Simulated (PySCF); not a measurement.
**C2H6B2 (SMILES B/C=C/B) at PBE0/def2-TZVP**

What is the vertical ionisation energy of C2H6B2 at PBE0/def2-TZVP? Input form: a Python script.

The results are computed with PySCF 2.14.0.

## Step 1: The molecule

The species is C2H6B2 (10 atoms), meant as a singlet with charge 0. SMILES: `B/C=C/B`. Geometry: relaxed at PBE0-D4/def2-TZVP.

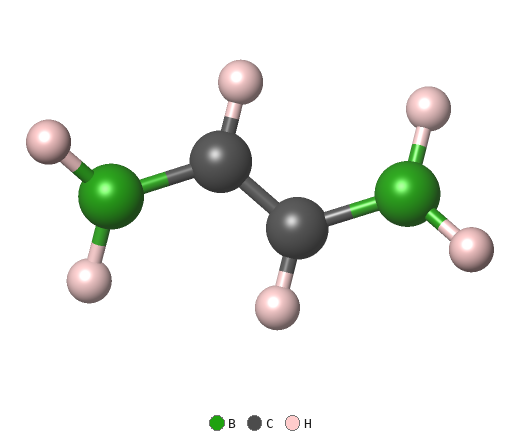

Viewed from a chosen angle; boron green, carbon dark grey, hydrogen pink.

## Step 2: A single-point energy at PBE0/def2-TZVP

run.py reads:

```python
# BC=CB
from pyscf import gto, dft

mol = gto.Mole()
mol.atom = '''
B     -1.162600     1.566700    -0.249000
C      0.069900     0.679000     0.030500
C      0.060000    -0.644700    -0.246200
B      1.146900    -1.589600     0.311300
H     -1.963600     1.205700    -1.062200
H     -1.346400     2.586500     0.348500
H      0.939100     1.067700     0.562900
H     -0.807900    -1.032700    -0.781200
H      0.944100    -2.760000     0.453000
H      2.203500    -1.129700     0.635500
'''
mol.max_memory = 1860
mol.basis = 'def2-tzvp'
mol.verbose = 3
mol.build()

mf = dft.RKS(mol, xc='pbe0')
mf.conv_tol = 1e-10
mf.grids.level = 4
mf.kernel()
if not mf.converged:
    mf = mf.newton().run(mf.mo_coeff, mf.mo_occ)

e_tot = mf.e_tot
print('E = %.10f Eh' % e_tot)
```

On the command line:

```console
$ OMP_NUM_THREADS=1 python run.py
```

Standard output:

```text
converged SCF energy = -129.31188066231
E = -129.3118806623 Eh
```

It took 35 s on 1 thread of Arm Neoverse V1, shared host; peak memory 1.2 GiB.

## Step 3: The doublet cation at the same level

job.py reads:

```python
from pyscf import gto, dft

mol = gto.Mole()
mol.atom = '''
B       -1.162600       1.566700      -0.249000
C        0.069900       0.679000       0.030500
C        0.060000      -0.644700      -0.246200
B        1.146900      -1.589600       0.311300
H       -1.963600       1.205700      -1.062200
H       -1.346400       2.586500       0.348500
H        0.939100       1.067700       0.562900
H       -0.807900      -1.032700      -0.781200
H        0.944100      -2.760000       0.453000
H        2.203500      -1.129700       0.635500
'''
mol.spin = 1
mol.basis = 'def2-tzvp'
mol.verbose = 4
mol.charge = 1
mol.max_memory = 1860
mol.build()

mf = dft.UKS(mol, xc='pbe0')
mf.conv_tol = 1e-10
mf.grids.level = 4
mf.kernel()
if not mf.converged:
    mf = mf.newton().run(mf.mo_coeff, mf.mo_occ)

etot = mf.e_tot
print('E = %.10f Eh' % etot)
```

On the command line:

```console
$ OMP_NUM_THREADS=1 python job.py
```

Standard output:

```text
PySCF version 2.14.0

[... 127 lines left out ...]
converged SCF energy = -128.9207687843  <S^2> = 0.75933848  2S+1 = 2.0093168
E = -128.9207687843 Eh
```

It took 95 s on 1 thread of Arm Neoverse V1, shared host; peak memory 1.2 GiB.

## Step 4: Outcome

At PBE0/def2-TZVP:

| quantity | value |
| --- | --- |
| singlet C2H6B2: total energy | -129.31188 Eh |
| singlet C2H6B2: dipole moment | 0.13 D |
| singlet C2H6B2: HOMO energy | -8.57 eV |
| singlet C2H6B2: LUMO energy | -3.09 eV |
| singlet C2H6B2: HOMO–LUMO gap | 5.48 eV |
| doublet cation: total energy | -128.92077 Eh |
| doublet cation: HOMO energy (highest over α and β) | -14.97 eV |
| doublet cation: LUMO energy (lowest over α and β) | -12.71 eV |
| doublet cation: ⟨S²⟩ | 0.759 |
| vertical ionisation energy (to the doublet cation) | 10.643 eV |

**Reading.** Removing an electron at fixed nuclei costs 10.64 eV (245 kcal/mol). −ε(HOMO) before ionisation, 8.57 eV, is 2.07 eV below this ionisation energy. Mulliken charges (singlet C2H6B2) run from -0.14 on C2 to +0.12 on H7.
